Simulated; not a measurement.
# One crystal, many levels of theory: MoSO (2H monolayer (Janus)), part 2 of 2

Wanted: a ladder of band gaps for MoSO (2H monolayer (Janus)), cheapest first.

Density functionals, hybrids and G0W0, plane waves, PAW. Known limits of the many-body steps: not at the basis limit; coarse mesh for a sheet; no spin-orbit coupling.

So far. Step 5 (HSE06 on the 6×6×1 mesh): The gap stands +0.55 eV against PBE. Step 6 (PBE0 on the 6×6×1 mesh): The gap stands +1.23 eV against PBE.

In doubt: masses and optical values from hybrid runs of this build are listed as unsure (step 8), which bears on the screening that GW takes from such a start.

## Step 7: G0W0@PBE, 6×6×1 mesh, 435 empty bands, screening to 90 eV, PAW set soft_1 files

Now the one-shot GW correction: screening in the RPA, then the self-energy of the levels asked for. This step takes PAW set soft_1 files.

This step: G0W0 on PBE, plane waves, PAW; PAW set soft_1.

input.yaml reads:

```yaml
crystal:
  lattice:
    - [3.0000149636, 0.0, 0.0]
    - [-1.5000074818, 2.5980891702, 0.0]
    - [0.0, 0.0, 28.8]
  atoms:
    - { symbol: Mo, position: [0.3333333333, 0.6666666667, 0.5083329186] }
    - { symbol: O, position: [0.6666666667, 0.3333333333, 0.5482210235] }
    - { symbol: S, position: [0.6666666667, 0.3333333333, 0.4517789765] }
  periodic: [true, true, false]
kpoints:
  mp_grid: { grid: [6, 6, 1] }
hamiltonian:
  xc: pbe
  pseudopotentials: { kind: paw, paw: { folder: soft_1 } }
scf:
  occupations: { method: fixed }
  convergence: { dr2_threshold: 1.0e-10 }
gw:
  n_empty_bands: 435
  ecut_chi: 90.0
  qp_bands: [v2, c2]
  qp_kpoints: band_edges
  screening: { model: contour_deformation }
```

Run with:

```
$ dft run input.yaml --threads 4 --pin off --max-ram 17510MiB --backend cpu --events-out ev --progress --plain --runs-dir out
```

Numbers of over 12 decimals in the logs are rounded to 6 here.

Output:

```text
[...]
Crystal: 3 atoms, lattice volume = 224.476 Å³
Basis set: ecut = 420 eV, 4249 PW (Γ)
Bands: 17, of which v1, the nominal top of the filled ones, is band 13 counted from 1 (12 counted from 0)
Symmetry: 6 space group operations
[...]
k-points: 7 of 36 (time reversal used)
[...]
1    15     -3.7560   -16.2713    -3.8988   -20.9844  0.7056    -2.9188    -2.9417  root
[...]
6    12     -8.8157   -22.7555     3.6944   -18.8000  0.6743    -9.0795    -9.0768  root
     6    13     -6.8360   -20.2551     0.7549   -19.4652  0.7183    -6.8710    -6.8709  root
     6    14     -4.7091   -16.5379    -3.7950   -21.1175  0.7124    -3.9064    -3.9246  root
     6    15     -3.0231   -14.0651    -4.5584   -19.4439  0.7052    -2.1776    -2.2027  root
[key lines of the parts left out:]
SCF converged after 15 iterations
Free energy (F): -6426.993180 eV
Fermi energy:    -5.797122 eV
```

The job ended after 2.7 min (4 threads of Arm Neoverse V2, shared host; peak memory 3.4 GiB).

This step gave:

| Property | Result |
| --- | --- |
| bands summed | 448 |
| plane waves in the screening matrix | 447 |
| G0W0 gap on the mesh | 1.880 eV |
| k of the valence top | 0, 0, 0 |
| k of the conduction bottom | 0.3333, 0.3333, 0 |
| starting gap on the mesh | 1.088 eV |
| least direct G0W0 gap on the computed points | 2.946 eV |

The gap on the mesh goes from 1.09 eV to 1.88 eV, a correction of +0.79 eV. Between the two edge states, bare exchange in place of the xc potential would open the gap by 5.92 eV, and correlation takes back 5.13 eV.

## Step 8: G0W0@HSE06, 6×6×1 mesh, 202 empty bands, screening to 54 eV, PAW set soft_1 files

The same correction from a different start measures what one shot leaves open. Bands and cutoff are not those of the step before, so part of the change comes from them.

This step: G0W0 on HSE06, plane waves, PAW; PAW set soft_1.

Edit input.yaml of step 7 so:

```diff
@@ -13,3 +13,3 @@
 hamiltonian:
-  xc: pbe
+  xc: hse06
   pseudopotentials: { kind: paw, paw: { folder: soft_1 } }
@@ -17,6 +17,5 @@
   occupations: { method: fixed }
-  convergence: { dr2_threshold: 1.0e-10 }
 gw:
-  n_empty_bands: 435
-  ecut_chi: 90.0
+  n_empty_bands: 202
+  ecut_chi: 54.0
   qp_bands: [v2, c2]
```

Output:

```text
[...]
Crystal: 3 atoms, lattice volume = 224.476 Å³
Basis set: ecut = 420 eV, 4249 PW (Γ)
Bands: 17, of which v1, the nominal top of the filled ones, is band 13 counted from 1 (12 counted from 0)
Symmetry: 6 space group operations
[...]
k-points: 7 of 36 (time reversal used)
[...]
1    14     -3.8428   -14.2548    -3.5528   -18.5868  0.7555    -3.0501    -3.0637  root
     1    15     -3.5899   -15.8832    -3.5076   -20.2537  0.7455    -2.7094    -2.7271  root
[...]
6    12     -9.8838   -22.4727     3.4754   -19.4382  0.7201    -9.4476    -9.4429  root
     6    13     -7.4431   -20.0980     0.8867   -19.5854  0.7556    -7.0709    -7.0689  root
     6    14     -4.7471   -16.4167    -3.3034   -20.6187  0.7517    -3.8319    -3.8484  root
     6    15     -2.7134   -13.5156    -4.0995   -18.3605  0.7478    -1.9524    -1.9681  root
[key lines of the parts left out:]
Free energy (F): -6429.029041 eV
Fermi energy:    -6.381900 eV
```

It took 2.1 min on 4 threads; peak memory 2.5 GiB.

Numbers from this step:

```
bands summed                                 : 215
plane waves in the screening matrix          : 197
G0W0 gap on the mesh                         : 2.111 eV
k of the valence top                         : 0, 0, 0
k of the conduction bottom                   : 0.3333, 0.3333, 0
starting gap on the mesh                     : 1.635 eV
least direct G0W0 gap on the computed points : 3.221 eV
```

Against the run with 6×6×1 mesh, 435 empty bands, screening to 90 eV, PAW set soft_1 files on PBE, the gap moves by +0.23 eV, while the start moved by +0.55 eV.

## Step 9: The ladder

Times are wall times on 4 threads of Arm Neoverse V2, shared host, good to a factor of about two. G0W0 rows are gaps on the mesh, lowered by the amount that the mesh misses the start's edges, a rough step that assumes the same correction there, and left as they are where G0W0 moved an edge. Each GW time includes its own self-consistent start, and the row with a band path holds that path's cost.

| level | mesh | empty bands, cutoff | gap (eV) | least direct gap (eV) | time |
| --- | --- | --- | --- | --- | --- |
| PBE | 9×9×1 | - | 1.09 | 2.04 | 4 s |
| PBE+SOC | 9×9×1 | - | 1.08 | 2.03 | 17 s |
| r2SCAN | 9×9×1 | - | 1.18 | 2.25 | 5.8 s |
| HSE06 | 6×6×1 | - | 1.63 | 2.70 | 32 s |
| PBE0 | 6×6×1 | - | 2.32 | 3.39 | 28 s |
| G0W0@PBE | 6×6×1 | 435, 90 eV | 1.88 | - | 2.7 min |
| G0W0@HSE06 | 6×6×1 | 202, 54 eV | 2.11 | - | 2.1 min |

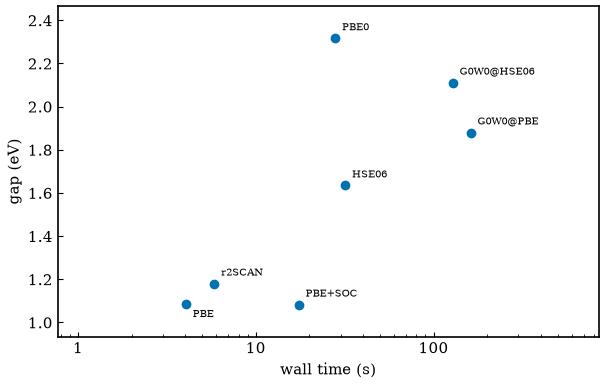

Gap against wall time for each level.

## Step 10: Summary of results

| Property | Result |
| --- | --- |
| PBE | 1.09 eV |
| PBE+SOC | 1.08 eV |
| r2SCAN | 1.18 eV |
| HSE06 | 1.63 eV |
| PBE0 | 2.32 eV |
| G0W0@PBE | 1.88 eV (448 bands) |
| G0W0@HSE06 | 2.11 eV (215 bands) |
| how G0W0 is read | gap on the mesh, lowered by the amount that the mesh misses the start's edges, a rough step that assumes the same correction there |
| known limits | not at the basis limit; coarse mesh for a sheet; no spin-orbit coupling |

**Reading.** The lowest rung within 0.25 eV of G0W0@PBE is HSE06 (1.63 eV). Of the functionals, HSE06 lies nearest G0W0@PBE (−0.25 eV), at 0.20 times its time. The G0W0 values span 0.23 eV over their starting points, which themselves span 0.55 eV; the highest and lowest are at different counts of bands, so the spread is not like for like. PBE0 lies 0.68 eV above HSE06, from the long-range exchange that HSE06 screens away. Spin-orbit coupling changes the PBE gap by −0.005 eV; only rows marked SOC hold it. The G0W0 rows differ in bands and cutoff, so their differences hold a basis part of either sign. Bands and cutoff are finite, so the gap is not at the basis limit. The miss can reach some tenths of an eV and take either sign; the mesh is an error of its own. The mesh in the plane is coarse for a sheet; gap and any exciton binding can still move on denser ones.

[Paths, hosts, dates, memory and timing lines, banners, echoed tables and standing remarks are left out of the program output.]

[Logs are printed without paths, hosts, clocks, repeated set-up lines and the standing remarks that a program may print on its own settings, such as how far it seeks lower states.]

[Runs of the session that timed out or met a known fault of the program may be left out.]

[Cells called generated may have been cut or substituted from an entry of the Crystallography Open Database or the Materials Project.]

[Hosts, paths, dates, database ids (printed as entryN), source tags and the programs' standing remarks are cut or masked in the printed files.]
